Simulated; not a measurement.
# Nickel, omega (AlB2-type) under revPBE: ground state and equation of state

The plan for nickel in the omega (AlB2-type) structure: relax it, solve it on a dense k-mesh, then scale the cell to 7 volumes from 88 to 112 % of the relaxed one and try a fit of the equation of state. Spin polarisation is left out, though the real metal is magnetic, so this state lies above the ground state. The k-meshes are 9×9×13 for the relaxation; 12×12×17 for the dense run; 12×12×17 for the volumes.

Program: an electronic-structure code. Level of theory: DFT revPBE, plane waves (420 eV) with PAW, scalar-relativistic; PBE-made PAW files. These are calculated values, not measurements.

### Step 1. The starting structure

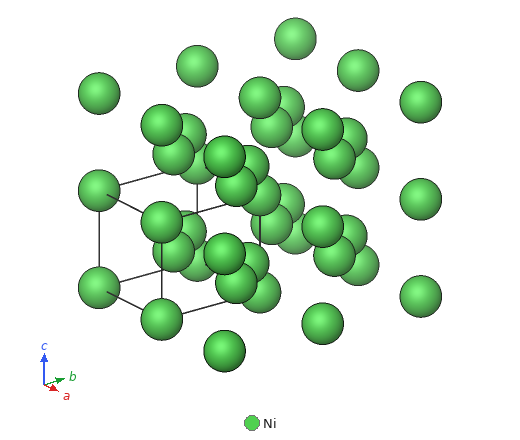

The structure, seen slightly off an axis (nickel green). 2×2×2 cells are drawn. Any atoms on the faces are drawn again on the opposite ones.

As a file:

```xyz
3
Lattice="3.9541 0.0000 0.0000 -1.9770 3.4243 0.0000 0.0000 0.0000 2.4238" Properties=species:S:1:pos:R:3 pbc="T T T"
Ni    0.0000    0.0000    0.0000
Ni    0.0000    2.2829    1.2119
Ni    1.9770    1.1414    1.2119
```

### Step 2. Relaxation of the cell

File input.yaml:

```yaml
crystal:
  lattice:
    - [3.9540713024, 0.0, 0.0]
    - [-1.9770356512, 3.4243261962, 0.0]
    - [0.0, 0.0, 2.4238457083]
  atoms:
    - { symbol: Ni, position: [0.0, 0.0, 0.0] }
    - { symbol: Ni, position: [0.3333333333, 0.6666666667, 0.5] }
    - { symbol: Ni, position: [0.6666666667, 0.3333333333, 0.5] }
hamiltonian:
  xc: revpbe
  pseudopotentials:
    kind: paw
    paw:
      Ni: "pseudopotentials/Ni.paw"
basis:
  ecutwfc: 420
  fft_grid_basis: typed
kpoints:
  mp_grid: { grid: [9, 9, 13], shift: [0, 0, 0] }
magnetization:
  spin_polarized: false
scf:
  occupations: { method: fermi_dirac, width: 0.1 }
relax:
  max_steps: 60
  f_tol: 0.01
  cell: {}
output:
  write_density: true
  write_potential: true
  elf: true
  volumetric_format: npy
```

Output, cut to the lines that bear on the results:

```text
Warning: RAYON_NUM_THREADS=2 ignored (pool sized by the plan → 2); use --threads N
[...]
Pseudopotentials: kind: paw
Pseudopotential: Ni, paw, valence charge 18, recommended cutoff 420 eV (normal), <dir>
Functional definition: revPBE
[...]
Crystal: 3 atoms, lattice volume = 32.819 Å³
Basis set: ecut = 420 eV, 621 PW (Γ), exchange–correlation on 54×54×36 points (8 copies of the dense FFT grid, shifted against one another)
Bands: 33, of which v1, the nominal top of the filled ones, is band 27 counted from 1 (26 counted from 0)
Symmetry: 24 space group operations
Space group: P6/mmm (ITA 191), of the structure as read, at distance tolerance 3.2e-5 Å
k-points: 84 of 1053
[...]
SCF iter   1: F=—  HF=-17529.497818 eV  |F-HF|=—  |Δ(HF+E_count)|=         —  Δρ=1.18e-2  dr2=1.87e-2  ethr=1.77e-3  ⟨swp⟩=5.0  Hψ=9018  notcnv=0  defer=19
[...]
relax step   1: F+E_penalty+E_count = -17529.49567418 eV  Δ(F+E_penalty+E_count) = +0.000e0 eV  max|allowed force component| = 3.508e-17 eV/Å  Δτ_max = 0.0000 Å  P = +6.351 GPa  Ω = 32.819 Å³  (6 SCF iters, dr2 threshold 1.00e-7 eV, accepted)
[...]
relax step   4: F+E_penalty+E_count = -17529.52338578 eV  Δ(F+E_penalty+E_count) = -3.776e-5 eV  max|allowed force component| = 2.385e-17 eV/Å  Δτ_max = 0.0000 Å  P = -0.002 GPa  Ω = 33.890 Å³  energy of the carried Pulay correction = -5.331e-4 eV  (6 SCF iters, dr2 threshold 2.53e-7 eV, accepted)
[...]
relax step   5: F+E_penalty+E_count = -17529.52380352 eV  Δ(F+E_penalty+E_count) = -4.177e-4 eV  max|allowed force component| = 3.778e-17 eV/Å  Δτ_max = 0.0000 Å  P = -0.025 GPa  Ω = 33.890 Å³  stress off target by 3.86e-2 GPa  SCF on the basis re-selected at this cell (its energy is not [...]
SCF converged after 6 iterations
Free energy (F): -17529.523804 eV
[...]
E sigma→0 (E₀):  -17529.390008 eV
Entropy (-TS):   -0.267591 eV (-89.197 meV/atom)
Fermi energy:    17.279489 eV
[...]
--- Forces (eV/Å), atoms counted from 1 ---
  atom   1  Ni     0.00000000     0.00000000     0.00000000
  atom   2  Ni     0.00000000    -0.00000000    -0.00000000
  atom   3  Ni     0.00000000     0.00000000     0.00000000
[...]
--- Stress (GPa, compression-positive) ---
       -0.017787      -0.000000      -0.000000
       -0.000000      -0.017787      -0.000000
       -0.000000      -0.000000      -0.038572
  P = ⅓ Tr σ = -0.0247 GPa (-0.247 kbar)
--- Band table (eV; the first three rows and the last of 84) ---
[...]
--- Relaxed structure (4 steps of the walk, 4 accepted, 1 SCFs on fresh bases) ---
  F+E_penalty+E_count = -17529.52380352 eV   max|allowed force component| = 3.778e-17 eV/Å   (the final SCF, on the basis selected at the relaxed cell)
  cell:  # Å, volume = 33.8901 Å³
    - [4.021111533670239, 0.0, 6.342768331704463e-34]
    - [-2.0105557668351195, 3.4823847396090324, 9.483647133294005e-35]
    - [3.888116987250952e-34, 2.9160877404382142e-34, 2.4201954128877006]
  atoms:
    - { symbol: Ni, position: [1.9027400160523738e-34, -7.420898068388024e-36, 1.6472184286297693e-83] }
    - { symbol: Ni, position: [0.3333333333333332, 0.6666666666666664, 0.5] }
    - { symbol: Ni, position: [0.6666666666666666, 0.3333333333333332, 0.5] }
```

It took 13 s on 2 threads of an Arm CPU, shared host; peak memory 0.38 GiB.

Relaxation path:

| step | energy change (meV/atom) | largest force (eV/Å) | pressure (GPa) | volume (Å³/atom) |
| --- | --- | --- | --- | --- |
| 1 | 0.00 | 0.0000 | 6.35 | 10.940 |
| 2 | -6.75 | 0.0000 | 3.06 | 11.116 |
| 3 | -9.22 | 0.0000 | 0.19 | 11.285 |
| 4 | -9.24 | 0.0000 | 0.00 | 11.297 |
| 5 | -9.38 | 0.0000 | -0.02 | 11.297 |

Steps that repeat a cell are solved on a basis chosen anew, so their changes of energy are no gain of the relaxation.

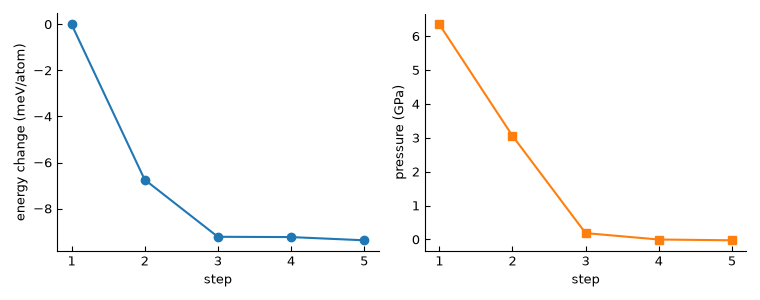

Energy and pressure over the accepted steps.

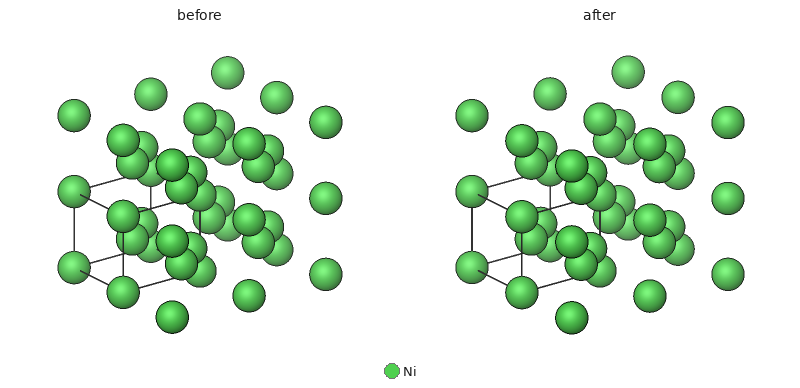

Start and end of the relaxation side by side. The cells drawn are those of the first picture.

The cell of the run, before and after:

|  | before | after | change |
| --- | --- | --- | --- |
| a (Å) | 3.954 | 4.021 | +1.7 % |
| b (Å) | 3.954 | 4.021 | +1.7 % |
| c (Å) | 2.424 | 2.420 | -0.2 % |
| volume (Å³/atom) | 10.940 | 11.297 | +3.3 % |
| shortest distance (Å) | 2.283 | 2.322 | +1.7 % |
| space group (spins left aside) | P6/mmm | P6/mmm | same |

### Step 3. Single point on a dense mesh

File input.yaml:

```yaml
crystal:
  lattice:
    - [4.0211115337, 0.0, 0.0]
    - [-2.0105557668, 3.4823847396, 0.0]
    - [0.0, 0.0, 2.4201954129]
  atoms:
    - { symbol: Ni, position: [0.0, 1.0, 0.0] }
    - { symbol: Ni, position: [0.3333333333, 0.6666666667, 0.5] }
    - { symbol: Ni, position: [0.6666666667, 0.3333333333, 0.5] }
hamiltonian:
  xc: revpbe
  pseudopotentials:
    kind: paw
    paw:
      Ni: "pseudopotentials/Ni.paw"
basis:
  ecutwfc: 420
  fft_grid_basis: typed
kpoints:
  mp_grid: { grid: [12, 12, 17], shift: [0, 0, 0] }
magnetization:
  spin_polarized: false
scf:
  occupations: { method: fermi_dirac, width: 0.1 }
```

Output, cut to the lines that bear on the results:

```text
Warning: RAYON_NUM_THREADS=2 ignored (pool sized by the plan → 2); use --threads N
[...]
[... 3 set-up lines as earlier in the session ...]
[...]
Crystal: 3 atoms, lattice volume = 33.890 Å³
Basis set: ecut = 420 eV, 657 PW (Γ)
Bands: 33, of which v1, the nominal top of the filled ones, is band 27 counted from 1 (26 counted from 0)
[... 2 set-up lines as earlier in the session ...]
k-points: 171 of 2448
[...]
SCF iter   1: F=—  HF=-17529.528206 eV  |F-HF|=—  |Δ(HF+E_count)|=         —  Δρ=1.18e-2  dr2=2.35e-2  ethr=1.77e-3  ⟨swp⟩=4.9  Hψ=18340  notcnv=0  defer=39
[...]
SCF iter   6: F=-17529.526015 eV  HF=-17529.526015 eV  |F-HF|=1.56e-9  |Δ(HF+E_count)|=   7.67e-7  Δρ=8.17e-6  dr2=5.38e-9  ethr=1.85e-10  ⟨swp⟩=3.9  Hψ=16839  notcnv=0
[...]
SCF converged after 6 iterations
Free energy (F): -17529.526015 eV
[...]
E sigma→0 (E₀):  -17529.393857 eV
Entropy (-TS):   -0.264317 eV (-88.106 meV/atom)
Fermi energy:    17.281912 eV
[...]
```

Run time: 3.6 s. Hardware: 2 threads of an Arm CPU, shared host; peak memory 0.39 GiB.

### Step 4. The cell scaled to 88 % of its volume

Edit input.yaml of step 3 so:

```diff
@@ -2,5 +2,5 @@
   lattice:
-    - [4.0211115337, 0.0, 0.0]
-    - [-2.0105557668, 3.4823847396, 0.0]
-    - [0.0, 0.0, 2.4201954129]
+    - [3.85336673, 0.0, 0.0]
+    - [-1.926683365, 3.3371134783, 0.0]
+    - [0.0, 0.0, 2.3192344719]
   atoms:
@@ -24 +24,7 @@
   occupations: { method: fermi_dirac, width: 0.1 }
+output:
+  stress: true
+  write_density: true
+  write_potential: true
+  elf: true
+  volumetric_format: npy
```

Output, cut to the lines that bear on the results:

```text
Warning: RAYON_NUM_THREADS=2 ignored (pool sized by the plan → 2); use --threads N
[...]
[... 3 set-up lines as earlier in the session ...]
[...]
Crystal: 3 atoms, lattice volume = 29.823 Å³
Basis set: ecut = 420 eV, 595 PW (Γ)
Bands: 33, of which v1, the nominal top of the filled ones, is band 27 counted from 1 (26 counted from 0)
[... 1 set-up line as earlier in the session ...]
Space group: P6/mmm (ITA 191), of the structure as read, at distance tolerance 3.1e-5 Å
k-points: 171 of 2448
[...]
SCF iter   1: F=—  HF=-17529.182260 eV  |F-HF|=—  |Δ(HF+E_count)|=         —  Δρ=1.63e-2  dr2=4.06e-2  ethr=1.77e-3  ⟨swp⟩=5.0  Hψ=18388  notcnv=0  defer=42
[...]
SCF iter   6: F=-17529.178267 eV  HF=-17529.178267 eV  |F-HF|=4.20e-8  |Δ(HF+E_count)|=   8.06e-7  Δρ=1.85e-5  dr2=4.23e-8  ethr=1.85e-10  ⟨swp⟩=11.6  Hψ=48132  notcnv=0
[...]
SCF converged after 6 iterations
Free energy (F): -17529.178267 eV
[...]
E sigma→0 (E₀):  -17529.060818 eV
Entropy (-TS):   -0.234897 eV (-78.299 meV/atom)
Fermi energy:    20.294114 eV
[...]
--- Stress (GPa, compression-positive) ---
       31.531691       0.000000       0.000000
        0.000000      31.531691       0.000000
        0.000000       0.000000      30.227025
  P = ⅓ Tr σ = 31.0968 GPa (310.968 kbar)
--- Band table (eV; the first three rows and the last of 171) ---
[...]
```

It took 6 s on 2 threads of an Arm CPU, shared host; peak memory 0.4 GiB.

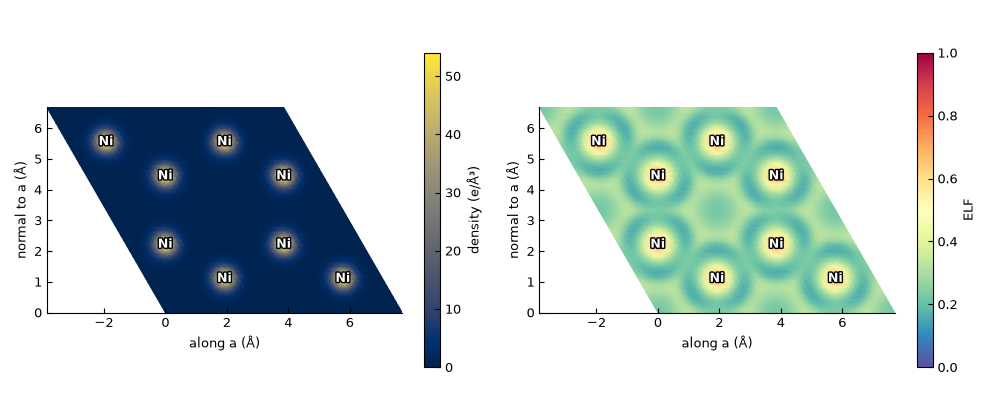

Density (left) and ELF (right) in a lattice plane of the grid's cell (edges 3.85 and 3.85 Å, at 0.500 of the third edge), which holds Ni. Only atoms in the plane are labelled. Both are smooth fields of the valence electrons: close to the nuclei they are not physical.

### Step 5. The cell scaled to 92 % of its volume

Edit input.yaml of step 4 so:

```diff
@@ -2,5 +2,5 @@
   lattice:
-    - [3.85336673, 0.0, 0.0]
-    - [-1.926683365, 3.3371134783, 0.0]
-    - [0.0, 0.0, 2.3192344719]
+    - [3.9108881466, 0.0, 0.0]
+    - [-1.9554440733, 3.3869284863, 0.0]
+    - [0.0, 0.0, 2.3538550158]
   atoms:
```

Output, cut to the lines that bear on the results:

```text
Warning: RAYON_NUM_THREADS=2 ignored (pool sized by the plan → 2); use --threads N
[...]
[... 3 set-up lines as earlier in the session ...]
[...]
Crystal: 3 atoms, lattice volume = 31.179 Å³
Basis set: ecut = 420 eV, 619 PW (Γ)
Bands: 33, of which v1, the nominal top of the filled ones, is band 27 counted from 1 (26 counted from 0)
[... 2 set-up lines as earlier in the session ...]
k-points: 171 of 2448
[...]
SCF iter   1: F=—  HF=-17529.387833 eV  |F-HF|=—  |Δ(HF+E_count)|=         —  Δρ=1.45e-2  dr2=3.18e-2  ethr=1.77e-3  ⟨swp⟩=4.9  Hψ=18301  notcnv=0  defer=45
[...]
SCF iter   6: F=-17529.384572 eV  HF=-17529.384572 eV  |F-HF|=1.36e-8  |Δ(HF+E_count)|=   7.30e-7  Δρ=1.37e-5  dr2=1.76e-8  ethr=1.85e-10  ⟨swp⟩=11.4  Hψ=47328  notcnv=0
[...]
SCF converged after 6 iterations
Free energy (F): -17529.384572 eV
[...]
E sigma→0 (E₀):  -17529.262115 eV
Entropy (-TS):   -0.244915 eV (-81.638 meV/atom)
Fermi energy:    19.201666 eV
[...]
--- Stress (GPa, compression-positive) ---
       18.450227       0.000000      -0.000000
        0.000000      18.450227      -0.000000
        0.000000      -0.000000      17.653640
  P = ⅓ Tr σ = 18.1847 GPa (181.847 kbar)
--- Band table (eV; the first three rows and the last of 171) ---
[...]
```

Run time: 6.2 s. Hardware: 2 threads of an Arm CPU, shared host; peak memory 0.41 GiB.

(Part 1 of 2 ends here.)
